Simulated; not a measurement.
**Molecular dynamics, with input and output: GeH5O4F (part 1 of 5)**

GeH5O4F, computed with RKS PBE-D4/def2-SVP.

It belongs to a series of runs on one base structure; here: dynamics from the highest image of the converged band. Figures and captions count atoms from 1; the log counts them from 0 in places.

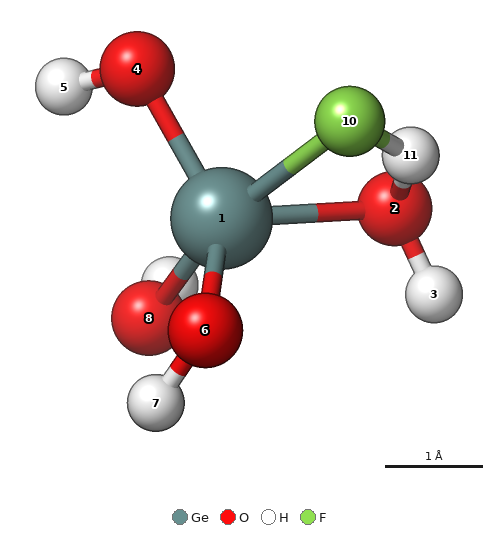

Fig. 1: The input geometry (ball-and-stick view, seen at a tilt; atoms are numbered from 1 in the order of the input). Sticks mark near contacts.

**Input**
```yaml
crystal:
  periodic: [false, false, false]
  atoms:
    - { symbol: Ge, position_ang: [0.088821, 0.178691, 0.060685] }
    - { symbol: O, position_ang: [-0.027079, 0.017824, 2.019603] }
    - { symbol: H, position_ang: [-0.95488, 0.112099, 2.313767] }
    - { symbol: O, position_ang: [1.715654, -0.234712, -0.531753] }
    - { symbol: H, position_ang: [1.601886, -1.050458, -1.059347] }
    - { symbol: O, position_ang: [-1.008373, 1.365013, -0.680705] }
    - { symbol: H, position_ang: [-1.706299, 0.836634, -1.118572] }
    - { symbol: O, position_ang: [-0.886953, -1.30733, -0.316869] }
    - { symbol: H, position_ang: [-0.594846, -2.065255, 0.223027] }
    - { symbol: F, position_ang: [0.971486, 1.745459, 1.011429] }
    - { symbol: H, position_ang: [0.527583, 1.079836, 1.876835] }
basis:
  gaussian: { orbitals: def2-SVP }
hamiltonian:
  xc: pbe
  dispersion: d4
md:
  timestep: 0.5
  n_steps: 200
  ensemble: nve
  temperature: 300.0
  initial_velocities: maxwell_boltzmann
  seed: 5451
```

Run as:
```bash
dft run input.yaml --threads 4 --pin off --max-ram 5120MiB --backend cpu --events-out ev --progress --plain --runs-dir out
```

**What the program printed**
```
Engine: dft, x86_64-unknown-linux-gnu
Functional definition: PBE
  parameter kappa = 0.804
  parameter beta = 0.06672455060314922
  exchange = pbe_x(kappa = kappa, mu = beta*pi^2/3)
  correlation = pbe_c(beta = beta)
1361 factors; their error is unknown
mean field evaluation 1: about -67453.6705 eV, gradient 1.0e2 eV
mean field evaluation 2: about -67400.2636 eV, gradient 2.0e2 eV
mean field evaluation 4: about -67471.4790 eV, gradient 1.5e1 eV
mean field evaluation 8: about -67471.8405 eV, gradient 1.0e-1 eV
mean field evaluation 16: about -67471.7743 eV, gradient 1.8e-3 eV
mean field -67471.77426738 eV, -2479.5419703149 hartree, gradient 4.2e-5 eV, S^2 0.000000; 0 other end points of the search recorded, 0 dependent functions left out
the calculation of the forces begins
reference -67471.77429986 eV, -2479.5419715087 hartree; 39, 39 occupied and 88, 88 virtual orbitals, 1361 factors
md step     0: t =     0.00 fs  T =   300.0 K  F+E_penalty+E_count = -67471.99228464 eV  E_kin = 0.349002 eV  conserved = -67471.64328264 eV  (28 SCF iters)
these checks for a lower state are left out or cut short: starts, cluster_reference, orbital_swaps, neighbouring_geometries, increment
1361 factors; their error is unknown
mean field -67471.76787619 eV, -2479.5417354430 hartree, gradient 1.5e-5 eV, S^2 0.000000; 0 other end points of the search recorded, 0 dependent functions left out
the calculation of the forces begins
reference -67471.76790871 eV, -2479.5417366383 hartree; 39, 39 occupied and 88, 88 virtual orbitals, 1361 factors
md step     1: t =     0.50 fs  T =   294.8 K  F+E_penalty+E_count = -67471.98603710 eV  E_kin = 0.342949 eV  conserved = -67471.64308782 eV  (31 SCF iters)
[... from here on the SCF iterations and repeated set-up lines of each step are left out, up to the last step ...]
md step     2: t =     1.00 fs  T =   281.4 K  F+E_penalty+E_count = -67471.97000141 eV  E_kin = 0.327335 eV  conserved = -67471.64266602 eV  (30 SCF iters)
md step     3: t =     1.50 fs  T =   265.0 K  F+E_penalty+E_count = -67471.95054214 eV  E_kin = 0.308320 eV  conserved = -67471.64222262 eV  (31 SCF iters)
md step     4: t =     2.00 fs  T =   251.4 K  F+E_penalty+E_count = -67471.93439962 eV  E_kin = 0.292424 eV  conserved = -67471.64197558 eV  (31 SCF iters)
md step     5: t =     2.50 fs  T =   243.6 K  F+E_penalty+E_count = -67471.92537619 eV  E_kin = 0.283345 eV  conserved = -67471.64203145 eV  (30 SCF iters)
md step     6: t =     3.00 fs  T =   241.0 K  F+E_penalty+E_count = -67471.92269764 eV  E_kin = 0.280369 eV  conserved = -67471.64232849 eV  (29 SCF iters)
md step     7: t =     3.50 fs  T =   240.0 K  F+E_penalty+E_count = -67471.92189516 eV  E_kin = 0.279202 eV  conserved = -67471.64269322 eV  (31 SCF iters)
md step     8: t =     4.00 fs  T =   235.9 K  F+E_penalty+E_count = -67471.91740600 eV  E_kin = 0.274454 eV  conserved = -67471.64295205 eV  (30 SCF iters)
md step     9: t =     4.50 fs  T =   225.5 K  F+E_penalty+E_count = -67471.90528300 eV  E_kin = 0.262285 eV  conserved = -67471.64299752 eV  (30 SCF iters)
md step    10: t =     5.00 fs  T =   208.1 K  F+E_penalty+E_count = -67471.88490195 eV  E_kin = 0.242093 eV  conserved = -67471.64280929 eV  (30 SCF iters)
md step    11: t =     5.50 fs  T =   186.4 K  F+E_penalty+E_count = -67471.85931050 eV  E_kin = 0.216862 eV  conserved = -67471.64244804 eV  (30 SCF iters)
md step    12: t =     6.00 fs  T =   165.2 K  F+E_penalty+E_count = -67471.83423962 eV  E_kin = 0.192190 eV  conserved = -67471.64204974 eV  (30 SCF iters)
md step    13: t =     6.50 fs  T =   149.7 K  F+E_penalty+E_count = -67471.81592525 eV  E_kin = 0.174133 eV  conserved = -67471.64179199 eV  (30 SCF iters)
md step    14: t =     7.00 fs  T =   143.2 K  F+E_penalty+E_count = -67471.80835105 eV  E_kin = 0.166540 eV  conserved = -67471.64181127 eV  (30 SCF iters)
md step    15: t =     7.50 fs  T =   145.3 K  F+E_penalty+E_count = -67471.81118557 eV  E_kin = 0.169071 eV  conserved = -67471.64211495 eV  (30 SCF iters)
md step    16: t =     8.00 fs  T =   152.3 K  F+E_penalty+E_count = -67471.81971517 eV  E_kin = 0.177154 eV  conserved = -67471.64256073 eV  (30 SCF iters)
md step    17: t =     8.50 fs  T =   158.3 K  F+E_penalty+E_count = -67471.82705408 eV  E_kin = 0.184126 eV  conserved = -67471.64292825 eV  (30 SCF iters)
md step    18: t =     9.00 fs  T =   158.6 K  F+E_penalty+E_count = -67471.82754403 eV  E_kin = 0.184510 eV  conserved = -67471.64303357 eV  (29 SCF iters)
md step    19: t =     9.50 fs  T =   152.0 K  F+E_penalty+E_count = -67471.81959947 eV  E_kin = 0.176780 eV  conserved = -67471.64281932 eV  (30 SCF iters)
md step    20: t =    10.00 fs  T =   141.1 K  F+E_penalty+E_count = -67471.80657482 eV  E_kin = 0.164185 eV  conserved = -67471.64239031 eV  (30 SCF iters)
md step    21: t =    10.50 fs  T =   131.6 K  F+E_penalty+E_count = -67471.79511143 eV  E_kin = 0.153138 eV  conserved = -67471.64197375 eV  (30 SCF iters)
md step    22: t =    11.00 fs  T =   128.8 K  F+E_penalty+E_count = -67471.79163425 eV  E_kin = 0.149836 eV  conserved = -67471.64179839 eV  (31 SCF iters)
md step    23: t =    11.50 fs  T =   134.9 K  F+E_penalty+E_count = -67471.79887314 eV  E_kin = 0.156923 eV  conserved = -67471.64195027 eV  (30 SCF iters)
md step    24: t =    12.00 fs  T =   148.0 K  F+E_penalty+E_count = -67471.81451572 eV  E_kin = 0.172185 eV  conserved = -67471.64233115 eV  (30 SCF iters)
md step    25: t =    12.50 fs  T =   163.3 K  F+E_penalty+E_count = -67471.83265945 eV  E_kin = 0.189917 eV  conserved = -67471.64274253 eV  (31 SCF iters)
md step    26: t =    13.00 fs  T =   175.2 K  F+E_penalty+E_count = -67471.84684081 eV  E_kin = 0.203830 eV  conserved = -67471.64301067 eV  (30 SCF iters)
md step    27: t =    13.50 fs  T =   180.3 K  F+E_penalty+E_count = -67471.85278772 eV  E_kin = 0.209739 eV  conserved = -67471.64304830 eV  (30 SCF iters)
md step    28: t =    14.00 fs  T =   177.9 K  F+E_penalty+E_count = -67471.84986675 eV  E_kin = 0.207012 eV  conserved = -67471.64285501 eV  (31 SCF iters)
md step    29: t =    14.50 fs  T =   170.7 K  F+E_penalty+E_count = -67471.84112746 eV  E_kin = 0.198626 eV  conserved = -67471.64250162 eV  (30 SCF iters)
md step    30: t =    15.00 fs  T =   163.3 K  F+E_penalty+E_count = -67471.83213852 eV  E_kin = 0.190014 eV  conserved = -67471.64212436 eV  (31 SCF iters)
md step    31: t =    15.50 fs  T =   160.7 K  F+E_penalty+E_count = -67471.82880184 eV  E_kin = 0.186910 eV  conserved = -67471.64189144 eV  (30 SCF iters)
md step    32: t =    16.00 fs  T =   165.7 K  F+E_penalty+E_count = -67471.83471570 eV  E_kin = 0.192786 eV  conserved = -67471.64192958 eV  (30 SCF iters)
md step    33: t =    16.50 fs  T =   178.0 K  F+E_penalty+E_count = -67471.84925723 eV  E_kin = 0.207019 eV  conserved = -67471.64223850 eV  (31 SCF iters)
md step    34: t =    17.00 fs  T =   193.4 K  F+E_penalty+E_count = -67471.86762723 eV  E_kin = 0.224955 eV  conserved = -67471.64267212 eV  (30 SCF iters)
md step    35: t =    17.50 fs  T =   206.4 K  F+E_penalty+E_count = -67471.88311138 eV  E_kin = 0.240100 eV  conserved = -67471.64301122 eV  (30 SCF iters)
md step    36: t =    18.00 fs  T =   212.6 K  F+E_penalty+E_count = -67471.89044890 eV  E_kin = 0.247369 eV  conserved = -67471.64308036 eV  (30 SCF iters)
md step    37: t =    18.50 fs  T =   211.2 K  F+E_penalty+E_count = -67471.88853287 eV  E_kin = 0.245694 eV  conserved = -67471.64283886 eV  (30 SCF iters)
md step    38: t =    19.00 fs  T =   205.1 K  F+E_penalty+E_count = -67471.88103494 eV  E_kin = 0.238628 eV  conserved = -67471.64240690 eV  (29 SCF iters)
md step    39: t =    19.50 fs  T =   199.9 K  F+E_penalty+E_count = -67471.87455055 eV  E_kin = 0.232538 eV  conserved = -67471.64201268 eV  (31 SCF iters)
md step    40: t =    20.00 fs  T =   200.5 K  F+E_penalty+E_count = -67471.87511529 eV  E_kin = 0.233248 eV  conserved = -67471.64186777 eV  (30 SCF iters)
md step    41: t =    20.50 fs  T =   208.8 K  F+E_penalty+E_count = -67471.88499727 eV  E_kin = 0.242958 eV  conserved = -67471.64203941 eV  (30 SCF iters)
md step    42: t =    21.00 fs  T =   222.8 K  F+E_penalty+E_count = -67471.90164407 eV  E_kin = 0.259220 eV  conserved = -67471.64242405 eV  (30 SCF iters)
md step    43: t =    21.50 fs  T =   237.6 K  F+E_penalty+E_count = -67471.91920755 eV  E_kin = 0.276375 eV  conserved = -67471.64283290 eV  (30 SCF iters)
md step    44: t =    22.00 fs  T =   247.8 K  F+E_penalty+E_count = -67471.93141961 eV  E_kin = 0.288319 eV  conserved = -67471.64310063 eV  (31 SCF iters)
md step    45: t =    22.50 fs  T =   250.2 K  F+E_penalty+E_count = -67471.93419363 eV  E_kin = 0.291055 eV  conserved = -67471.64313829 eV  (30 SCF iters)
md step    46: t =    23.00 fs  T =   244.3 K  F+E_penalty+E_count = -67471.92708034 eV  E_kin = 0.284146 eV  conserved = -67471.64293394 eV  (30 SCF iters)
md step    47: t =    23.50 fs  T =   232.9 K  F+E_penalty+E_count = -67471.91345092 eV  E_kin = 0.270899 eV  conserved = -67471.64255240 eV  (31 SCF iters)
md step    48: t =    24.00 fs  T =   221.2 K  F+E_penalty+E_count = -67471.89941894 eV  E_kin = 0.257285 eV  conserved = -67471.64213378 eV  (31 SCF iters)
md step    49: t =    24.50 fs  T =   214.6 K  F+E_penalty+E_count = -67471.89157125 eV  E_kin = 0.249706 eV  conserved = -67471.64186511 eV  (31 SCF iters)
md step    50: t =    25.00 fs  T =   216.8 K  F+E_penalty+E_count = -67471.89406309 eV  E_kin = 0.252170 eV  conserved = -67471.64189322 eV  (30 SCF iters)
md step    51: t =    25.50 fs  T =   227.1 K  F+E_penalty+E_count = -67471.90640635 eV  E_kin = 0.264177 eV  conserved = -67471.64222912 eV  (30 SCF iters)
md step    52: t =    26.00 fs  T =   241.2 K  F+E_penalty+E_count = -67471.92335991 eV  E_kin = 0.280637 eV  conserved = -67471.64272314 eV  (30 SCF iters)
md step    53: t =    26.50 fs  T =   252.8 K  F+E_penalty+E_count = -67471.93725977 eV  E_kin = 0.294119 eV  conserved = -67471.64314056 eV  (31 SCF iters)
md step    54: t =    27.00 fs  T =   256.5 K  F+E_penalty+E_count = -67471.94163653 eV  E_kin = 0.298352 eV  conserved = -67471.64328502 eV  (30 SCF iters)
md step    55: t =    27.50 fs  T =   250.3 K  F+E_penalty+E_count = -67471.93424869 eV  E_kin = 0.291155 eV  conserved = -67471.64309362 eV  (31 SCF iters)
md step    56: t =    28.00 fs  T =   236.7 K  F+E_penalty+E_count = -67471.91804758 eV  E_kin = 0.275380 eV  conserved = -67471.64266719 eV  (29 SCF iters)
md step    57: t =    28.50 fs  T =   221.2 K  F+E_penalty+E_count = -67471.89960651 eV  E_kin = 0.257383 eV  conserved = -67471.64222340 eV  (29 SCF iters)
md step    58: t =    29.00 fs  T =   209.6 K  F+E_penalty+E_count = -67471.88577795 eV  E_kin = 0.243799 eV  conserved = -67471.64197873 eV  (29 SCF iters)
md step    59: t =    29.50 fs  T =   204.9 K  F+E_penalty+E_count = -67471.88038491 eV  E_kin = 0.238362 eV  conserved = -67471.64202259 eV  (29 SCF iters)
md step    60: t =    30.00 fs  T =   206.8 K  F+E_penalty+E_count = -67471.88281381 eV  E_kin = 0.240532 eV  conserved = -67471.64228172 eV  (30 SCF iters)
md step    61: t =    30.50 fs  T =   211.9 K  F+E_penalty+E_count = -67471.88907824 eV  E_kin = 0.246486 eV  conserved = -67471.64259189 eV  (29 SCF iters)
md step    62: t =    31.00 fs  T =   216.2 K  F+E_penalty+E_count = -67471.89432032 eV  E_kin = 0.251519 eV  conserved = -67471.64280162 eV  (29 SCF iters)
md step    63: t =    31.50 fs  T =   216.9 K  F+E_penalty+E_count = -67471.89518884 eV  E_kin = 0.252355 eV  conserved = -67471.64283381 eV  (29 SCF iters)
md step    64: t =    32.00 fs  T =   213.6 K  F+E_penalty+E_count = -67471.89113612 eV  E_kin = 0.248449 eV  conserved = -67471.64268714 eV  (29 SCF iters)
md step    65: t =    32.50 fs  T =   208.0 K  F+E_penalty+E_count = -67471.88446148 eV  E_kin = 0.242030 eV  conserved = -67471.64243155 eV  (30 SCF iters)
md step    66: t =    33.00 fs  T =   203.7 K  F+E_penalty+E_count = -67471.87919628 eV  E_kin = 0.237003 eV  conserved = -67471.64219330 eV  (30 SCF iters)
md step    67: t =    33.50 fs  T =   203.7 K  F+E_penalty+E_count = -67471.87911092 eV  E_kin = 0.237000 eV  conserved = -67471.64211131 eV  (29 SCF iters)
md step    68: t =    34.00 fs  T =   209.2 K  F+E_penalty+E_count = -67471.88557925 eV  E_kin = 0.243323 eV  conserved = -67471.64225622 eV  (29 SCF iters)
md step    69: t =    34.50 fs  T =   218.3 K  F+E_penalty+E_count = -67471.89652237 eV  E_kin = 0.253956 eV  conserved = -67471.64256626 eV  (29 SCF iters)
md step    70: t =    35.00 fs  T =   227.3 K  F+E_penalty+E_count = -67471.90735214 eV  E_kin = 0.264483 eV  conserved = -67471.64286922 eV  (29 SCF iters)
md step    71: t =    35.50 fs  T =   232.6 K  F+E_penalty+E_count = -67471.91354836 eV  E_kin = 0.270555 eV  conserved = -67471.64299362 eV  (30 SCF iters)
md step    72: t =    36.00 fs  T =   232.4 K  F+E_penalty+E_count = -67471.91323802 eV  E_kin = 0.270359 eV  conserved = -67471.64287861 eV  (30 SCF iters)
md step    73: t =    36.50 fs  T =   228.3 K  F+E_penalty+E_count = -67471.90815571 eV  E_kin = 0.265560 eV  conserved = -67471.64259574 eV  (30 SCF iters)
md step    74: t =    37.00 fs  T =   223.8 K  F+E_penalty+E_count = -67471.90260388 eV  E_kin = 0.260314 eV  conserved = -67471.64229000 eV  (29 SCF iters)
md step    75: t =    37.50 fs  T =   222.7 K  F+E_penalty+E_count = -67471.90123955 eV  E_kin = 0.259134 eV  conserved = -67471.64210564 eV  (30 SCF iters)
md step    76: t =    38.00 fs  T =   227.5 K  F+E_penalty+E_count = -67471.90682379 eV  E_kin = 0.264690 eV  conserved = -67471.64213334 eV  (29 SCF iters)
md step    77: t =    38.50 fs  T =   237.6 K  F+E_penalty+E_count = -67471.91882307 eV  E_kin = 0.276453 eV  conserved = -67471.64236961 eV  (30 SCF iters)
md step    78: t =    39.00 fs  T =   249.9 K  F+E_penalty+E_count = -67471.93348580 eV  E_kin = 0.290776 eV  conserved = -67471.64270995 eV  (29 SCF iters)
md step    79: t =    39.50 fs  T =   260.0 K  F+E_penalty+E_count = -67471.94546392 eV  E_kin = 0.302463 eV  conserved = -67471.64300081 eV  (29 SCF iters)
md step    80: t =    40.00 fs  T =   264.0 K  F+E_penalty+E_count = -67471.95019107 eV  E_kin = 0.307073 eV  conserved = -67471.64311824 eV  (29 SCF iters)
md step    81: t =    40.50 fs  T =   260.3 K  F+E_penalty+E_count = -67471.94583841 eV  E_kin = 0.302825 eV  conserved = -67471.64301305 eV  (29 SCF iters)
md step    82: t =    41.00 fs  T =   250.5 K  F+E_penalty+E_count = -67471.93411805 eV  E_kin = 0.291405 eV  conserved = -67471.64271287 eV  (30 SCF iters)
md step    83: t =    41.50 fs  T =   238.6 K  F+E_penalty+E_count = -67471.91984246 eV  E_kin = 0.277532 eV  conserved = -67471.64231054 eV  (29 SCF iters)
md step    84: t =    42.00 fs  T =   229.9 K  F+E_penalty+E_count = -67471.90940707 eV  E_kin = 0.267455 eV  conserved = -67471.64195255 eV  (29 SCF iters)
md step    85: t =    42.50 fs  T =   229.2 K  F+E_penalty+E_count = -67471.90844359 eV  E_kin = 0.266642 eV  conserved = -67471.64180155 eV  (30 SCF iters)
md step    86: t =    43.00 fs  T =   238.4 K  F+E_penalty+E_count = -67471.91926841 eV  E_kin = 0.277302 eV  conserved = -67471.64196662 eV  (29 SCF iters)
md step    87: t =    43.50 fs  T =   255.2 K  F+E_penalty+E_count = -67471.93925822 eV  E_kin = 0.296836 eV  conserved = -67471.64242251 eV  (30 SCF iters)
md step    88: t =    44.00 fs  T =   273.6 K  F+E_penalty+E_count = -67471.96131474 eV  E_kin = 0.318323 eV  conserved = -67471.64299196 eV  (30 SCF iters)
md step    89: t =    44.50 fs  T =   286.4 K  F+E_penalty+E_count = -67471.97665064 eV  E_kin = 0.333237 eV  conserved = -67471.64341398 eV  (30 SCF iters)
md step    90: t =    45.00 fs  T =   288.3 K  F+E_penalty+E_count = -67471.97882457 eV  E_kin = 0.335358 eV  conserved = -67471.64346666 eV  (29 SCF iters)
md step    91: t =    45.50 fs  T =   278.6 K  F+E_penalty+E_count = -67471.96713589 eV  E_kin = 0.324050 eV  conserved = -67471.64308574 eV  (30 SCF iters)
md step    92: t =    46.00 fs  T =   262.3 K  F+E_penalty+E_count = -67471.94754600 eV  E_kin = 0.305119 eV  conserved = -67471.64242730 eV  (30 SCF iters)
md step    93: t =    46.50 fs  T =   247.9 K  F+E_penalty+E_count = -67471.93019388 eV  E_kin = 0.288369 eV  conserved = -67471.64182528 eV  (29 SCF iters)
md step    94: t =    47.00 fs  T =   243.0 K  F+E_penalty+E_count = -67471.92429462 eV  E_kin = 0.282687 eV  conserved = -67471.64160806 eV  (29 SCF iters)
md step    95: t =    47.50 fs  T =   250.4 K  F+E_penalty+E_count = -67471.93319290 eV  E_kin = 0.291311 eV  conserved = -67471.64188157 eV  (29 SCF iters)
md step    96: t =    48.00 fs  T =   266.7 K  F+E_penalty+E_count = -67471.95273728 eV  E_kin = 0.310270 eV  conserved = -67471.64246679 eV  (29 SCF iters)
md step    97: t =    48.50 fs  T =   284.4 K  F+E_penalty+E_count = -67471.97390936 eV  E_kin = 0.330864 eV  conserved = -67471.64304572 eV  (29 SCF iters)
md step    98: t =    49.00 fs  T =   295.9 K  F+E_penalty+E_count = -67471.98762556 eV  E_kin = 0.344259 eV  conserved = -67471.64336613 eV  (28 SCF iters)
md step    99: t =    49.50 fs  T =   296.9 K  F+E_penalty+E_count = -67471.98869559 eV  E_kin = 0.345358 eV  conserved = -67471.64333769 eV  (29 SCF iters)
md step   100: t =    50.00 fs  T =   287.4 K  F+E_penalty+E_count = -67471.97737930 eV  E_kin = 0.334371 eV  conserved = -67471.64300880 eV  (29 SCF iters)
md step   101: t =    50.50 fs  T =   271.8 K  F+E_penalty+E_count = -67471.95873333 eV  E_kin = 0.316224 eV  conserved = -67471.64250969 eV  (29 SCF iters)
md step   102: t =    51.00 fs  T =   256.6 K  F+E_penalty+E_count = -67471.94055077 eV  E_kin = 0.298534 eV  conserved = -67471.64201689 eV  (29 SCF iters)
md step   103: t =    51.50 fs  T =   248.3 K  F+E_penalty+E_count = -67471.93052499 eV  E_kin = 0.288807 eV  conserved = -67471.64171816 eV  (29 SCF iters)
md step   104: t =    52.00 fs  T =   250.6 K  F+E_penalty+E_count = -67471.93327565 eV  E_kin = 0.291525 eV  conserved = -67471.64175097 eV  (29 SCF iters)
md step   105: t =    52.50 fs  T =   263.1 K  F+E_penalty+E_count = -67471.94824119 eV  E_kin = 0.306114 eV  conserved = -67471.64212761 eV  (29 SCF iters)
md step   106: t =    53.00 fs  T =   281.0 K  F+E_penalty+E_count = -67471.96955332 eV  E_kin = 0.326847 eV  conserved = -67471.64270600 eV  (29 SCF iters)
md step   107: t =    53.50 fs  T =   296.6 K  F+E_penalty+E_count = -67471.98828241 eV  E_kin = 0.345039 eV  conserved = -67471.64324376 eV  (28 SCF iters)
md step   108: t =    54.00 fs  T =   303.2 K  F+E_penalty+E_count = -67471.99622250 eV  E_kin = 0.352719 eV  conserved = -67471.64350312 eV  (28 SCF iters)
md step   109: t =    54.50 fs  T =   297.6 K  F+E_penalty+E_count = -67471.98958974 eV  E_kin = 0.346237 eV  conserved = -67471.64335269 eV  (28 SCF iters)
md step   110: t =    55.00 fs  T =   282.1 K  F+E_penalty+E_count = -67471.97100553 eV  E_kin = 0.328167 eV  conserved = -67471.64283895 eV  (29 SCF iters)
md step   111: t =    55.50 fs  T =   263.5 K  F+E_penalty+E_count = -67471.94867903 eV  E_kin = 0.306487 eV  conserved = -67471.64219193 eV  (29 SCF iters)
md step   112: t =    56.00 fs  T =   250.2 K  F+E_penalty+E_count = -67471.93276590 eV  E_kin = 0.291031 eV  conserved = -67471.64173469 eV  (29 SCF iters)
md step   113: t =    56.50 fs  T =   248.1 K  F+E_penalty+E_count = -67471.93038901 eV  E_kin = 0.288680 eV  conserved = -67471.64170886 eV  (29 SCF iters)
```

Run time: the PBE-D4/def2-SVP dynamics run behind this (11 atoms in its input) took 2.3 min of wall time on 4 threads of Intel Xeon 6975P-C (Granite Rapids), with a peak memory of 0.2 GiB. The host was shared with other jobs. The program was a development build.
